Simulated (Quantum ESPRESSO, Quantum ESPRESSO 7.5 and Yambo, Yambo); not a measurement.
## P (puckered monolayer): Bethe-Salpeter spectra with Yambo

Aim: the absorption spectrum of P (puckered monolayer) with electron-hole interaction, and what each part of the kernel does.

Calculated with Quantum ESPRESSO 7.5 and Yambo 5.3.0; PBE and many-body steps on it, plane waves.

### 1. The structure

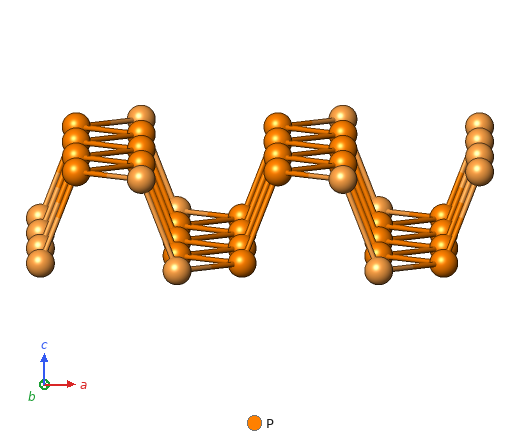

The cell as given, nearly edge on (phosphorus orange). 2×3×1 cells are drawn. Some periodic images of atoms are drawn too.

The cell holds 4 atoms: 4 P. Cell: a = 4.627 Å, b = 3.304 Å, c = 14.000 Å, α = 90.0°, β = 90.0°, γ = 90.0°. Vacuum lies along c.

The structure was relaxed with PBE. The runs that relaxed it are not among those shown.

### 2. Empty states on the mesh, 4×6×1 mesh, 70 bands

This step: Quantum ESPRESSO 7.5; DFT, PBE, plane waves, norm-conserving pseudopotentials.

The sums over transitions need many empty states on a uniform mesh; this step solves for them.

pw.in

```
&control
  calculation = 'nscf'
  prefix = 'x'
  outdir = 'o'
  pseudo_dir = 'pseudo'
/
&system
  ibrav = 0
  nat = 4
  ntyp = 1
  ecutwfc = 36.0
  nbnd = 70
  force_symmorphic = .true.
/
&electrons
  conv_thr = 1e-9
  electron_maxstep = 80
  diago_full_acc = .true.
  diago_thr_init = 5e-6
/
ATOMIC_SPECIES
  P 30.974 P.upf
CELL_PARAMETERS angstrom
  4.6271599610 0.0000000000 0.0000000000
  0.0000000000 3.3043513570 0.0000000000
  0.0000000000 0.0000000000 14.0000000000
ATOMIC_POSITIONS crystal
  P 0.0887696193 0.0000000000 0.5752654040
  P 0.4112303807 0.5000000000 0.5752654040
  P 0.5887696193 0.5000000000 0.4247346300
  P 0.9112303807 0.0000000000 0.4247346300
K_POINTS automatic
  4 6 1 0 0 0
```

Run with:

```
OMP_NUM_THREADS=1 mpirun -n 8 pw.x -nk 4 -in pw.in > pw.out
```

Output:

```text
Program PWSCF v.7.5 starts

     This program is part of the open-source Quantum ESPRESSO suite
     for quantum simulation of materials; please cite
         "P. Giannozzi et al., J. Phys.:Condens. Matter 21 395502 (2009);
         "P. Giannozzi et al., J. Phys.:Condens. Matter 29 465901 (2017);
         "P. Giannozzi et al., J. Chem. Phys. 152 154105 (2020);
     in publications or presentations arising from this work. More details at

     Atomic positions and unit cell read from directory:
     o/x.save/

     Message from routine setup:
[...]
k = 0.0000 0.4668 0.0000 (  5286 PWs)   bands (ev):

[...]
17.0496  17.2898  17.4847  17.6943  17.8004  17.8082  18.3250  18.3296
    18.4329  18.6059  19.1036  19.1300  19.7536  20.2576  20.7806  21.0444
    21.1171  21.3265  21.4919  21.6530  22.1546  22.1839

          k = 0.0000-0.7002 0.0000 (  5320 PWs)   bands (ev):

     [... further k-points ...]

     highest occupied, lowest unoccupied level (ev):    -0.7381    0.1695

     XML data file, pseudopotentials, collected wavefunctions

=------------------------------------------------------------------------------=
   JOB DONE.
=------------------------------------------------------------------------------=
```

Wall time 43 s (8 MPI ranks of Arm Neoverse V1, shared host); peak memory 0.49 GiB; 2.5 min of CPU time.

This step gave:

| Quantity | Value |
| --- | --- |
| gap | 0.9076 eV |
| k of the valence top | 0, 0, 0 |
| k of the conduction bottom | 0, 0, 0 |
| least direct gap | 0.9076 eV |
| k points computed | 12 |
| lowest point of the top converged band, above the valence top | 22.67 eV |

On this mesh the gap is 0.908 eV.

The density comes from a self-consistent run that is not shown.

### 3. Conversion and set-up

This step: Yambo 5.3.0; conversion and set-up on PBE, plane waves, norm-conserving pseudopotentials.

The states are converted to the many-body program's format and the q mesh is built.

Run with:

```
(cd o/x.save; p2y > p2y.log; mv SAVE ../..); yambo > setup.log
```

Output:

```text
 Yambo, version 5.3.0

 [02] CORE Variables Setup
 =========================

  [02.01] Unit cells
  ==================

  Cell kind             :  Unknown
  Atoms in the cell     :  P
  number of P  atoms    :   4

  List of atomic masses
  Mass of P     :  30.97400

  List of atomic coordinates    : [cc]
  P1       :   0.77621   0.00000  15.21932  order 1
  P2       :   3.59583   3.12216  15.21932  order 2
  P3       :   5.14824   3.12216  11.23685  order 3
  P4       :   7.96786   0.00000  11.23685  order 4

  Alat factors          :   8.74407   6.24432  26.45617 [a.u.]
[...]
K/Q-points units:
 rlu = crystal or reduced units; cc = cartesian coordinates; iku = interal k-units

 Q [ 1]         [rlu]:  0.000000  0.000000  0.000000
 Q [ 2]         [rlu]:  0.000000  0.166667  0.000000
 Q [ 3]         [rlu]:  0.000000  0.333333  0.000000
[...]
Q [ 8]         [rlu]:  0.250000 -0.500000  0.000000
 Q [ 9]         [rlu]: -0.500000  0.000000  0.000000
 Q [10]         [rlu]: -0.500000  0.166667  0.000000
 Q [11]         [rlu]: -0.500000  0.333333  0.000000
 Q [12]         [rlu]: -0.500000 -0.500000  0.000000

  [03.01] X indexes
  =================

   [03.01.01] Sigma indexes
   ========================

 [06] Game Over & Game summary
```

### 4. Screening and self-energy, 4×6×1 mesh, 70 bands, screening to 88.4 eV

G0W0 replaces the xc potential by the self-energy, built once from these orbitals. Only a window of levels is corrected, while the sums run over the empty bands that the input names.

This step: G0W0 on PBE, plane waves, norm-conserving pseudopotentials.

gw1.in

```
HF_and_locXC
gw0
dyson
ppa
em1d
rim_cut
rim_w
RandQpts= 3000000
RandGvec= 100 RL
CUTGeo= "slab z"
RandGvecW= 9 RL
EXXRLvcs= 36 Ry
VXCRLvcs= 144 Ry
Chimod= "HARTREE"
% BndsRnXp
 1 | 70 |
%
NGsBlkXp= 6.5 Ry
% LongDrXp
 1 | 1 | 0 |
%
% GbndRnge
 1 | 70 |
%
DysSolver= "n"
ExtendOut
PPAPntXp= 27.21138 eV
% QPkrange
 1 | 1 | 9 | 12 |
%
```

Run with:

```
OMP_NUM_THREADS=2 mpirun -n 4 yambo -F gw1.in -J gw1 -C gw1 > gw1.log
```

Output:

```text
 Yambo, version 5.3.0

 [02] CORE Variables Setup
 =========================

  [... cell, symmetries and grids as in the set-up ...]

  [02.05] Energies & Occupations
  ==============================

  [X] === General ===
  [X] Electronic Temperature                        :  0.000000  0.000000 [eV K]
  [X] Bosonic    Temperature                        :  0.000000  0.000000 [eV K]
  [X] Finite Temperature mode                       : no
  [X] El. density                                   :  0.93433E+23 [cm-3]
[...]
Sc bands terminator                              : no
  Sx RL components                                 :   5277

  QP @ state[ 1 ] K range                          :  1  1
  QP @ state[ 1 ] b range                          :   9  12
  GF energies kind                                 : Perdew, Burke & Ernzerhof(X)+Perdew, Burke & Ernzerhof(C)
  GF WF`s kind                                     : Perdew, Burke & Ernzerhof(X)+Perdew, Burke & Ernzerhof(C)
  Xs energies kind                                 : Perdew, Burke & Ernzerhof(X)+Perdew, Burke & Ernzerhof(C)
  Xs WF`s kind                                     : Perdew, Burke & Ernzerhof(X)+Perdew, Burke & Ernzerhof(C)

 [14] Game Over & Game summary
```

Numbers from this step:

| Item | Value |
| --- | --- |
| G0W0 gap on the points computed | 1.954 eV |
| starting gap on the mesh | 0.9076 eV |
| k of the valence top | 0, 0, 0 |
| k of the conduction bottom | 0, 0, 0 |
| least direct G0W0 gap on the computed points | 1.954 eV |

The gap on the mesh goes from 0.91 eV to 1.95 eV, a correction of +1.05 eV.

The gap opens by 1.046 eV; the next steps shift the empty bands rigidly by 1.046 eV.

### 5. Empty states on the mesh, 4×6×1 mesh, 35 bands

This step: Quantum ESPRESSO 7.5; DFT, PBE, plane waves, norm-conserving pseudopotentials.

Changes to pw.in since step 2:

```diff
@@ -11,3 +11,3 @@
   ecutwfc = 36.0
-  nbnd = 70
+  nbnd = 35
   force_symmorphic = .true.
```

Run with:

```
OMP_NUM_THREADS=1 mpirun -n 8 pw.x -nk 4 -in pw.in > pw.out
```

Output:

```text
[banner, memory and clock lines left out]
Program PWSCF v.7.5 starts

     Atomic positions and unit cell read from directory:
     o/x.save/

     Message from routine setup:
     using ibrav=0 with symmetry is DISCOURAGED, use correct ibrav instead

     bravais-lattice index     =            0
     lattice parameter (alat)  =       8.7441  a.u.
     unit-cell volume          =    1444.5260 (a.u.)^3
     number of atoms/cell      =            4
     number of atomic types    =            1
     number of electrons       =        20.00
[...]
11.7131  11.9175  12.6474

          k = 0.0000 0.2334 0.0000 (  5280 PWs)   bands (ev):

[...]
12.0353  12.3198  12.5147

          k = 0.0000 0.4668 0.0000 (  5286 PWs)   bands (ev):

[...]
5.1661   5.3175   5.9348   6.9612   7.5496   7.7852   8.3410   9.2064
     9.6571   9.7659   9.9327  10.0174  10.9830  11.6394  11.7994  12.0857
    12.2407  12.3805  13.0704

          k = 0.0000-0.7002 0.0000 (  5320 PWs)   bands (ev):

     [... further k-points ...]

     highest occupied, lowest unoccupied level (ev):    -0.7381    0.1695

     XML data file, pseudopotentials, collected wavefunctions
```

Run time: 14 s. Hardware: 8 MPI ranks; peak memory 0.43 GiB.

Numbers from this step:

| Quantity | Value |
| --- | --- |
| gap | 0.9076 eV |
| k of the valence top | 0, 0, 0 |
| k of the conduction bottom | 0, 0, 0 |
| least direct gap | 0.9076 eV |
| k points computed | 12 |
| lowest point of the top converged band, above the valence top | 12.72 eV |

On this mesh the gap is 0.908 eV.

### 6. Conversion and set-up

This step: Yambo 5.3.0; conversion and set-up on PBE, plane waves, norm-conserving pseudopotentials.

Run with:

```
(cd o/x.save; p2y > p2y.log; mv SAVE ../..); yambo > setup.log
```

Output:

```text
 Yambo, version 5.3.0

 [02] CORE Variables Setup
 =========================

  [02.01] Unit cells
  ==================

  Cell kind             :  Unknown
  Atoms in the cell     :  P
  number of P  atoms    :   4

  List of atomic masses
  Mass of P     :  30.97400

  List of atomic coordinates    : [cc]
  P1       :   0.77621   0.00000  15.21932  order 1
  P2       :   3.59583   3.12216  15.21932  order 2
  P3       :   5.14824   3.12216  11.23685  order 3
  P4       :   7.96786   0.00000  11.23685  order 4

  Alat factors          :   8.74407   6.24432  26.45617 [a.u.]
[...]
K/Q-points units:
 rlu = crystal or reduced units; cc = cartesian coordinates; iku = interal k-units

 Q [ 1]         [rlu]:  0.000000  0.000000  0.000000
 Q [ 2]         [rlu]:  0.000000  0.166667  0.000000
 Q [ 3]         [rlu]:  0.000000  0.333333  0.000000
[...]
Q [ 8]         [rlu]:  0.250000 -0.500000  0.000000
 Q [ 9]         [rlu]: -0.500000  0.000000  0.000000
 Q [10]         [rlu]: -0.500000  0.166667  0.000000
 Q [11]         [rlu]: -0.500000  0.333333  0.000000
 Q [12]         [rlu]: -0.500000 -0.500000  0.000000

  [03.01] X indexes
  =================

   [03.01.01] Sigma indexes
   ========================

 [06] Game Over & Game summary
```

(Continued in part 2 of 3.)

[Paths, hosts, dates, memory and timing lines, banners, echoed tables and standing remarks are left out of the program output.]

[Logs are printed without paths, hosts, clocks, repeated set-up lines and the standing remarks that a program may print on its own settings, such as how far it seeks lower states.]

[Runs of the session that timed out or met a known fault of the program may be left out.]

[Hosts, paths, dates, database ids (printed as entryN), source tags and the programs' standing remarks are cut or masked in the printed files.]
